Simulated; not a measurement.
# FeAg2SnS4: what the fields show

```xyz
8
Lattice="-0.0200 -5.5238 0.0200 5.5935 0.0200 0.0893 -2.7015 2.7328 5.3123" Properties=species:S:1:pos:R:3 pbc="T T T"
Fe    2.8414    2.6519    5.3449
Sn    0.0513   -0.0716    5.3572
Ag    2.7986    0.0346    2.7762
Ag    0.0778   -2.7946    2.6496
S     1.3842   -4.1772    1.4164
S    -1.4361    1.4432    3.9533
S     4.2457   -1.3046    1.5081
S     1.5986   -1.4216    4.0182
```

Space group P1; a generated structure, not necessarily the stable one; computed pressure about 11 GPa in this cell; Hubbard U of 6.56 eV on Fe d only; spin-polarised.

These are results of DFT, PAW plane waves, r2SCAN+U, not measurements.

Core electrons are frozen (PAW), and the valence fields are smoothed inside the atomic spheres.

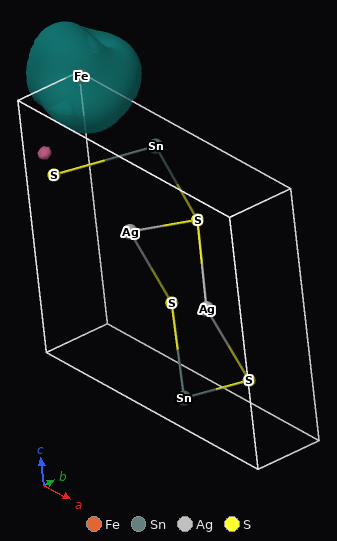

Figure 1. Isosurfaces of the spin density at +0.03 (teal) and −0.03 e/Å³ (pink), seen slightly off an axis. Sticks mark near contacts.

Question: Describe the spin distribution.

Answer: The spin density sits on Fe: +3.5 μB in one cell of 8 atoms: parallel moments, as they must be, since the calculation's own cell holds one magnetic site. The cell of the calculation (8 atoms) carries 4.0 μB of net spin moment.

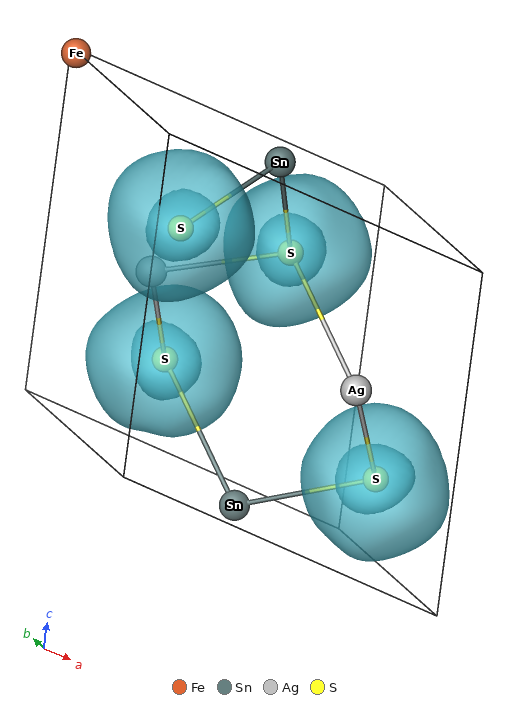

Figure 2. Isosurface of the ELF at 0.7 (cyan), seen slightly off an axis. Core shells and regions of very low density are left out. Sticks mark near contacts.

Question: Where are the electrons localised?

Answer: The ELF exceeds this value in four regions wrapped around S (the valence shell of each), counted in one cell of 8 atoms. Regions shared between cells count once. Along the contacts the grid gives the following. Fe–S (2.20 Å): the ELF peaks at about 0.90 in the valence shell of S, 0.8 Å from its nucleus, and is about 0.50 at the midpoint. Ag–S (2.26 Å): the ELF peaks at about 0.85 in the valence shell of S, 0.7 Å from its nucleus, and is about 0.30 at the midpoint.

The run behind this (8 atoms in its input) took 3.7 min on one thread of Intel Xeon Platinum 8488C (Sapphire Rapids). The command was `dft run input.yaml --threads 1 --pin off --max-ram 2560MiB --backend cpu --events-out ev --progress --plain --runs-dir out`. The host was shared, so the time is rough. The program was a development build.
